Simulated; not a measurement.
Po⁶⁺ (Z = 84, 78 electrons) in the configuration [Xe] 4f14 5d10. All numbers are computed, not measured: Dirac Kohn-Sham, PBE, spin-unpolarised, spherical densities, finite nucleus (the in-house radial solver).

Wanted: the large and small radial components of the 5p3/2 spinor.

The spinor has κ = −2: the large component has l = 1 and 3 radial nodes (r = 0.0698, 0.199 and 0.479 bohr), the small one has l = 2. The small component carries 0.060 % of the norm; ⟨r⟩ = 0.941 bohr and the eigenvalue is −168.0 eV.

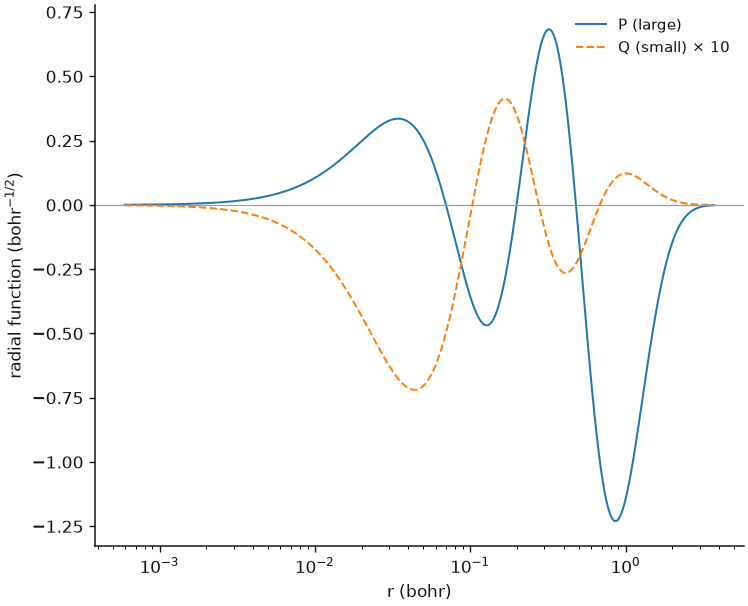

Cost: the run behind this took 0.12 s (wall time) on one thread (processor not recorded).
